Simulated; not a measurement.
# SnO (model cell, started as CsCl type), mode at q = (0, -0.5, -0.5) of 282.8i cm⁻¹, pattern of space group no. 65: energy from the parent against largest atomic shift, fitted and tested on a withheld row

System: SnO (model cell, started as CsCl type), mode at q = (0, -0.5, -0.5) of 282.8i cm⁻¹, pattern of space group no. 65, 2 Sn and 2 O in the cell. Cell as run: a = 3.081, b = 4.357, c = 4.357 Å, angles 90.0, 90.0, 90.0°, 4 atoms. From the study “SnO (model cell, started as CsCl type): a soft mode frozen in”.

Method: DFT PBEsol, scalar-relativistic, plane waves, PAW. Settings shared by all rows: cutoff 420 eV, Methfessel-Paxton occupations, smearing width 0.15 eV. Each path keeps the symmetry of its pattern, so a lower phase may lie along a pattern not tried. Spin-orbit coupling is left out, which can matter for the heavy elements here. The starting cell was built on a prototype and not taken from a measurement, so the phase need not exist.

Results; the value marked ? is withheld:

```csv
largest atomic shift (Å),energy from the parent (meV/atom)
0,0.00
0.04,-1.97
0.08,-7.38
0.14,-19.25
0.22,?
0.32,-34.08
0.45,40.20
```

Choose a law, fit it, and give the withheld energy from the parent (largest atomic shift = 0.22 Å).

**Law.** Measured from the parent, where it is zero, the energy is expanded in even powers of the amplitude, as for a mode whose two signs are alike. In symbols, E = c2 u² + c4 u⁴ + c6 u⁶, with energy from the parent in meV/atom.

**Fit.** Least squares on 5 rows gives c2 = -1172.24, c4 = 9659.89 and c6 = -14275.2.

```csv
largest atomic shift (Å),computed,fit,computed − fit
0.04,-1.97,-1.851,-0.119
0.08,-7.38,-7.110,-0.270
0.14,-19.25,-19.372,0.122
0.32,-34.08,-34.074,-0.006
0.45,40.20,40.199,0.001
```

The quadratic term is negative, so the parent is unstable along this mode; the fit's minimum lies at u = 0.269 Å, 39.7 meV/atom down.

**Prediction.** At largest atomic shift = 0.22 Å the law predicts -35.726 meV/atom. The computed value is -34.36 meV/atom, 1.366 above the prediction (3.8 % of it). The row lies between fitted rows, so this is an interpolation. The miss is 9.6 times the rms residual of the fit, 0.143.

So the prediction fails: the law follows the fitted rows but not this one.

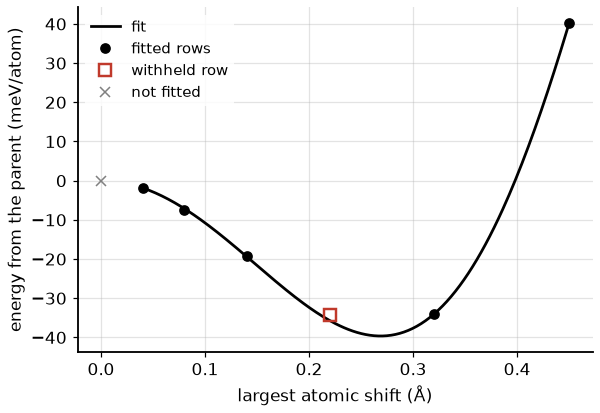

The rows, the fitted law and the withheld row.

Measured cost of this study's runs, whether or not they are used above (PBEsol, SnO, cutoff 420 eV), all on 4 threads of Arm Neoverse V2, shared host:

| run | atoms | k-mesh | q-mesh | runs | wall time |
| --- | --- | --- | --- | --- | --- |
| SCF | 2 | 6×6×6 | – | 1 | 0.32 s |
| cell relaxation | 2 | 6×6×6 | – | 1 | 1.7 s |
| cell relaxation | 2 | 10×10×10 | – | 1 | 1.9 s |
| cell relaxation | 2 | 12×12×12 | – | 2 | 1.4 to 2.1 s each |
| DFPT phonons | 2 | 12×12×12 | – | 1 | 5.1 s |
| DFPT phonons | 2 | 12×12×12 | 4×4×4 | 1 | 2.5 min |
| SCF | 4 | 12×8×8 | – | 17 | 1.6 to 16 s each |
| cell relaxation | 4 | 12×8×8 | – | 1 | 81 s |
| cell relaxation | 4 | 8×12×8 | – | 1 | 19 s |
| DFPT phonons | 4 | 8×12×8 | – | 1 | 44 s |

[Logs are printed without paths, hosts, clocks, repeated set-up lines and the standing remarks that a program may print on its own settings, such as how far it seeks lower states.]

[Hosts, paths, dates, database ids (printed as entryN), source tags and the programs' standing remarks are cut or masked in the printed files.]
